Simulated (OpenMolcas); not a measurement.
## Energy and gradient calculation of InCl$_{2}$F

System: InCl$_{2}$F, SMILES [F][In]([Cl])[Cl].
Method: CASSCF/ANO-RCC-VDZ, DKH2 (OpenMolcas 26.06).

The geometry comes from this level: PBE0-D4/def2-TZVP.

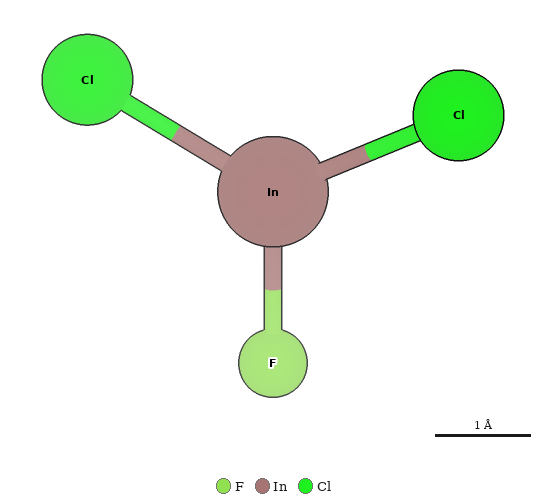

*The structure as given in the input (ball-and-stick view, seen at a tilt). Sticks mark near contacts.*

**Input**
```
&GATEWAY
  Coord
  4
  bohr
  F      0.43633776     1.87479729     3.17266119
  In     0.03609377     0.01738548     0.06727425
  Cl     2.26804929    -3.65340752    -0.37000838
  Cl    -2.63560103     1.64727426    -2.90828851
  Basis
  ANO-RCC-VDZ
  Group
  NoSym
  RICD

&SEWARD

&RASSCF
  FileOrb
  $CurrDir/step2.RasOrb
  Spin
  1
  Nactel
  6 0 0
  Inactive
  43
  Ras2
  4
  OrbListing
  Nothing

&ALASKA
```

Run on 1 thread of AMD EPYC (Zen 3), 192 GiB of memory available, shared host.

Launched with:
```bash
export MOLCAS_MEM=1860
pymolcas step11.inp > step11.log
```

**The program's output**
```
--- Start Module: gateway ---

                                              &GATEWAY

                       available to each process: 1.9 GB of memory, 1 thread

++    Symmetry information:
      ---------------------

                    Character Table for C1

                             E
                    a        1  x, y, xy, Rz, z, xz, Ry, yz, Rx, I
--

++    Basis set information:
      ----------------------

      Basis set label: F.ANO-RCC...3S2P.

      Electronic valence basis set:
      ------------------
      Associated Effective Charge   9.000000 au
      Associated Actual Charge      9.000000 au
      Nuclear Model: Point charge

      Shell  nPrim  nBasis  Cartesian Spherical Contaminant
         s      14       3        X
         p       9       2        X

      Basis set label: IN.ANO-RCC...6S5P2D.

      Electronic valence basis set:
      ------------------
      Associated Effective Charge  49.000000 au
      Associated Actual Charge     49.000000 au
      Nuclear Model: Point charge

      Shell  nPrim  nBasis  Cartesian Spherical Contaminant
         s      22       6        X
         p      19       5        X
         d      13       2                 X

      Basis set label: CL.ANO-RCC...4S3P.

      Electronic valence basis set:
      ------------------
      Associated Effective Charge  17.000000 au
      Associated Actual Charge     17.000000 au
      Nuclear Model: Point charge

      Shell  nPrim  nBasis  Cartesian Spherical Contaminant
         s      17       4        X
         p      12       3        X
--

++    Molecular structure info:
      -------------------------

                    ************************************************
                    **** Cartesian Coordinates / bohr, angstrom ****
                    ************************************************

     Center  Label                x              y              z                     x              y              z
        1      F1               0.436338       1.874797       3.172661              0.230900       0.992100       1.678900
        2      IN2              0.036094       0.017385       0.067274              0.019100       0.009200       0.035600
        3      CL3              2.268049      -3.653408      -0.370008              1.200200      -1.933300      -0.195800
        4      CL4             -2.635601       1.647274      -2.908289             -1.394700       0.871700      -1.539000

                    ***************************************
                    *    InterNuclear Distances / bohr    *
                    ***************************************

               1 F1            2 IN2           3 CL3           4 CL4
    1 F1       0.000000
    2 IN2      3.640550        0.000000
    3 CL3      6.816650        4.318282        0.000000
    4 CL4      6.816636        4.318387        7.654141        0.000000

                    *******************************************
                    *    InterNuclear Distances / angstrom    *
                    *******************************************

               1 F1            2 IN2           3 CL3           4 CL4
    1 F1       0.000000
    2 IN2      1.926496        0.000000
    3 CL3      3.607216        2.285137        0.000000
    4 CL4      3.607208        2.285192        4.050397        0.000000
--

            Nuclear Potential Energy            589.57990021 au

--- Stop Module: gateway /rc=_RC_ALL_IS_WELL_ ---
--- Module gateway spent 6 seconds ---

--- Start Module: seward ---

                                              &SEWARD

                       available to each process: 1.9 GB of memory, 1 thread

               SEWARD will generate:
                  Multipole Moment integrals up to order  2
                  Kinetic Energy integrals
                  Nuclear Attraction integrals (point charge)
                  One-Electron Hamiltonian integrals
                  Velocity integrals
                  Relativistic Douglas-Kroll-Hess integrals:
                    - Parametrization         : EXP
                    - DKH order of Hamiltonian: 2
                    - DKH order of Properties : 0
                         - multipole moment operators
                         - electric potential operators
                         - contact operators
                  Orbital angular momentum around ( -0.0020  -0.1596  -0.2288 )
                  Velocity quadrupole around ( -0.0020  -0.1596  -0.2288 )
                  Atomic mean-field integrals
                  RI decomposed two-electron repulsion integrals stored Cholesky style
                   - acCD auxiliary basis
                   - CD Threshold:   1.00E-04

                   Integrals are discarded if absolute value <: 1.00E-14
                   Integral cutoff threshold is set to       <: 1.00E-16

            Nuclear Potential Energy            589.57990021 au

      Basis set specifications :
      Symmetry species         a
      Basis functions           66

--- Stop Module: seward /rc=_RC_ALL_IS_WELL_ ---
--- Module seward spent 3 seconds ---

--- Start Module: rasscf ---

                                              &RASSCF

                       available to each process: 1.9 GB of memory, 1 thread

      Header of the ONEINT file:
      --------------------------

      OrdInt status: non-squared

      Cartesian coordinates in angstrom:
      -----------------------------------------------------
      No.  Label        X            Y            Z
      -----------------------------------------------------
       1   F1         0.23090000   0.99210000   1.67890000
       2   IN2        0.01910000   0.00920000   0.03560000
       3   CL3        1.20020000  -1.93330000  -0.19580000
       4   CL4       -1.39470000   0.87170000  -1.53900000
      -----------------------------------------------------
      Nuclear repulsion energy =  589.57990021

++    Wave function specifications:
      -----------------------------

      Number of closed shell electrons          86
      Number of electrons in active shells       6
      Max number of holes in RAS1 space          0
      Max nr of electrons in RAS3 space          0
      Number of inactive orbitals               43
      Number of active orbitals                  4
      Number of secondary orbitals              19
      Spin quantum number                      0.0
      State symmetry                             1
--

++    Orbital specifications:
      -----------------------

      Symmetry species                           1
                                                 a
      Frozen orbitals                            0
      Inactive orbitals                         43
      Active orbitals                            4
      RAS1 orbitals                              0
      RAS2 orbitals                              4
      RAS3 orbitals                              0
      Secondary orbitals                        19
      Deleted orbitals                           0
      Number of basis functions                 66
--

++    CI expansion specifications:
      ----------------------------

      Number of CSFs                            10
      Number of spin combinations               10
      Number of determinants                    16
      Number of root(s) required                 1
      Root chosen for geometry opt.              1
      CI root used                               1

      highest root included in the CI            1
      max. size of the explicit Hamiltonian     10
--

++    Optimization specifications:
      ----------------------------

      RASSCF algorithm: LK RI/DF
      Maximum number of macro iterations       200
      Maximum number of SX iterations          100
      Threshold for RASSCF energy            1.000E-08
      Threshold for max MO rotation          1.000E-01
      Threshold for max BLB element          1.000E-04
      Level shift parameter                  5.000E-01
      Make Quasi-Newton update
--

      The MO-coefficients are taken from the file:
      step2.RasOrb
      Title: RASSCF average (pseudo-natural) orbitals

      Total molecular charge    0.00

      ************************************************************************************************************************
      *                                            Wave function control section                                             *
      ************************************************************************************************************************

                                         RASSCF iterations: Energy and convergence statistics
                                         ----------------------------------------------------

          iter iter root      energy       change     param      element    value   shift minimum  type update hh:mm:ss
 Nr of preliminary CI iterations:   1
      Total energies have been shifted. Add                -6000.00 au
        1   1    4    1  -898.57502872    0.00E+00   9.99E-05   38  62 1 -3.12E-06   0.00   0.00    SX    NO    0:00:00
        2   1    4    1  -898.57502872   -9.91E-11   6.54E-05   46  66 1 -8.83E-07   0.00   0.00    SX    NO    0:00:00
        3   1    3    1  -898.57502872    1.11E-10  -4.42E-05   38  62 1 -8.20E-07   0.00   0.00    SX    NO    0:00:00
        4   1    3    1  -898.57502872   -2.73E-12   2.96E-05   46  66 1 -1.98E-07   0.00   0.00    SX    NO    0:00:00
      Convergence after  4 iterations
        5   1    3    1  -898.57502872   -1.33E-10   2.96E-05   38  62 1 -2.10E-07   0.00   0.00    SX    NO    0:00:00

      ************************************************************************************************************************
                                                      Wave function printout:
                       occupation of active orbitals, and spin coupling of open shells (u,d: Spin up or down)
      ************************************************************************************************************************

      Note: transformation to natural orbitals
      has been made, which may change the order of the CSFs.

      printout of CI-coefficients larger than  0.05 for root  1
      energy=   -6898.575029
      conf/sym  1111     Coeff  Weight
             1  2220   0.99312 0.98628
             8  2022  -0.11620 0.01350

      Natural orbitals and occupation numbers for root  1
      sym 1:   1.999802   1.972994   1.999758   0.027445

      ************************************************************************************************************************
      *                                                    Final results                                                     *
      ************************************************************************************************************************

++    Final optimization conditions:
      ------------------------------

      Average CI energy                           -6898.57502872
      RASSCF energy for state  1                  -6898.57502872
      Super-CI energy                                -0.00000000
      RASSCF energy change                           -0.00000000
      Max change in MO coefficients              -2.080E-05
      Max non-diagonal density matrix element     2.959E-05
      Maximum BLB matrix element                 -2.097E-07
      (orbital pair  38,  62 in symmetry   1)
      Norm of electronic gradient            2.592E-07
--

      Final state energy(ies):
      ------------------------

::    RASSCF root number  1 Total energy:  -6898.57502872
      Von Neumann Entropy (Root   1) =  0.10457

      Mulliken population analysis for root number:  1
      -----------------------------------------------

++    Molecular charges:
      ------------------

      Mulliken charges per centre
      ---------------------------

                F1      IN2     CL3     CL4
      Total    9.6924 47.3892 17.4592 17.4592

      N-E     -0.6924  1.6108 -0.4592 -0.4592

      Total electronic charge=   92.000000

      Total            charge=   -0.000000
--

      Expectation values of various properties for root number:  1
      -----------------------------------------------------------

++    Molecular properties:
      ---------------------

      Charge (e):
                      =   -0.0000
      Dipole Moment (debye):
      Origin of the operator (angstrom)=   -0.0011   -0.0845   -0.1211
                   X= -5.9804E-02               Y= -2.7773E-01               Z= -4.6330E-01           Total=  5.4347E-01
      Quadrupole Moment (debye*angstrom):
      Origin of the operator (angstrom)=   -0.0011   -0.0845   -0.1211
                  XX= -5.8408E+01              XY=  7.1253E+00              XZ= -5.5206E+00              YY= -6.4010E+01
                  YZ= -3.4108E+00              ZZ= -6.5426E+01
      In traceless form (debye*angstrom)
                  XX=  6.3095E+00              XY=  1.0688E+01              XZ= -8.2809E+00              YY= -2.0929E+00
                  YZ= -5.1162E+00              ZZ= -4.2166E+00
--

      LoProp population analysis for root number:  1
      -----------------------------------------------

++    LoProp analysis:
      ----------------

++    Static properties:
      ------------------

      LoProp Charges per center

                   F1       IN2      CL3      CL4
      Nuclear      9.0000  49.0000  17.0000  17.0000
      Electronic  -9.5771 -47.7508 -17.3360 -17.3360

      Total       -0.5771   1.2492  -0.3360  -0.3360
--

      Natural Bond Order analysis for root number:  1

++    Natural Bond Order analysis
      ---------------------------
      Based on LoProp computed density
      -------------------------------------------------------------------------------------
      Atom A       Atom B       Bond Order
      -------------------------------------------------------------------------------------
      NBO located      1.000 non-bonded electrons on atom F1
      NBO located      0.999 non-bonded electrons on atom F1
      NBO located      1.006 non-bonded electrons on atom F1
      NBO located      0.991 non-bonded electrons on atom IN2
      NBO located      0.994 non-bonded electrons on atom IN2
      NBO located      0.994 non-bonded electrons on atom IN2
      NBO located      0.996 non-bonded electrons on atom IN2
      NBO located      0.996 non-bonded electrons on atom IN2
      NBO located      0.995 non-bonded electrons on atom IN2
      NBO located      0.998 non-bonded electrons on atom IN2
      NBO located      0.999 non-bonded electrons on atom IN2
      NBO located      0.999 non-bonded electrons on atom IN2
      NBO located      1.000 non-bonded electrons on atom IN2
      NBO located      1.000 non-bonded electrons on atom IN2
      NBO located      1.000 non-bonded electrons on atom IN2
      NBO located      1.000 non-bonded electrons on atom IN2
      NBO located      1.000 non-bonded electrons on atom IN2
      NBO located      1.000 non-bonded electrons on atom IN2
      NBO located      1.000 non-bonded electrons on atom IN2
      NBO located      1.000 non-bonded electrons on atom IN2
      NBO located      1.000 non-bonded electrons on atom IN2
      NBO located      1.000 non-bonded electrons on atom IN2
      NBO located      1.000 non-bonded electrons on atom IN2
      NBO located      1.000 non-bonded electrons on atom IN2
      NBO located      1.000 non-bonded electrons on atom IN2
      NBO located      1.000 non-bonded electrons on atom IN2
      NBO located      0.994 non-bonded electrons on atom CL3
      NBO located      1.004 non-bonded electrons on atom CL3
      NBO located      0.999 non-bonded electrons on atom CL3
      NBO located      1.000 non-bonded electrons on atom CL3
      NBO located      1.000 non-bonded electrons on atom CL3
      NBO located      1.000 non-bonded electrons on atom CL3
      NBO located      1.000 non-bonded electrons on atom CL3
      NBO located      0.997 non-bonded electrons on atom CL4
      NBO located      1.000 non-bonded electrons on atom CL4
      NBO located      1.000 non-bonded electrons on atom CL4
      NBO located      1.000 non-bonded electrons on atom CL4
      NBO located      1.000 non-bonded electrons on atom CL4
      NBO located      1.000 non-bonded electrons on atom CL4
      The remaining    7.461 electrons are to be considered as diffuse
--

--

      Average orbitals are written to the RASORB file
      Natural orbitals for root   1 are written to the RASORB.1 file
      Spin density orbitals for root   1 are written to the SPDORB.1 file

--- Stop Module: rasscf /rc=_RC_ALL_IS_WELL_ ---
--- Module rasscf spent 2 seconds ---

--- Start Module: alaska ---

                                              &ALASKA

                       available to each process: 1.9 GB of memory, 1 thread

                     Threshold for contributions to the gradient: 1.000E-07

                    ********************************************
                    * Symmetry Adapted Cartesian Displacements *
                    ********************************************

           Irreducible representation : a
           Basis function(s) of irrep: x, y, xy, Rz, z, xz, Ry, yz, Rx, I

 Basis Label        Type   Center Phase
   1   F1           x         1     1
   2   F1           y         1     1
   3   F1           z         1     1
   4   IN2          x         2     1
   5   IN2          y         2     1
   6   IN2          z         2     1
   7   CL3          x         3     1
   8   CL3          y         3     1
   9   CL3          z         3     1
  10   CL4          x         4     1
  11   CL4          y         4     1
  12   CL4          z         4     1

                     No automatic utilization of translational and rotational invariance of the energy is employed.

 RI-ERI gradients!

 **************************************************
 *              Molecular gradients               *
 **************************************************

  Irreducible representation: a
 ------------------------------------------------------------------------------------------
                              X                       Y                       Z
 ------------------------------------------------------------------------------------------
  F1               -2.81296975847933E-03   -1.30552012293457E-02   -2.18287136459878E-02
  IN2              -2.88682967514164E-04   -1.40033872701650E-03   -2.31557005066563E-03
  CL3              -1.47967381322651E-02    2.49017241784912E-02    3.61366405576735E-03
  CL4               1.78983908582424E-02   -1.04461842220935E-02    2.05306196409651E-02
 ------------------------------------------------------------------------------------------

--- Stop Module: alaska /rc=_RC_ALL_IS_WELL_ ---
--- Module alaska spent 3 seconds ---

.##################.
.# Happy landing! #.
.##################.

    Timing: Wall=15.95 User=13.95 System=1.90
```

**Results in brief**

| quantity | value |
| --- | --- |
| outcome | converged |
| total energy | −6898.575029 hartree |
| CASSCF energy | −6898.575029 hartree |
| basis functions | 66 |
| largest force | 1.501 eV/Å |
| wall time | 17 s |
| peak memory | 0.33 GiB |
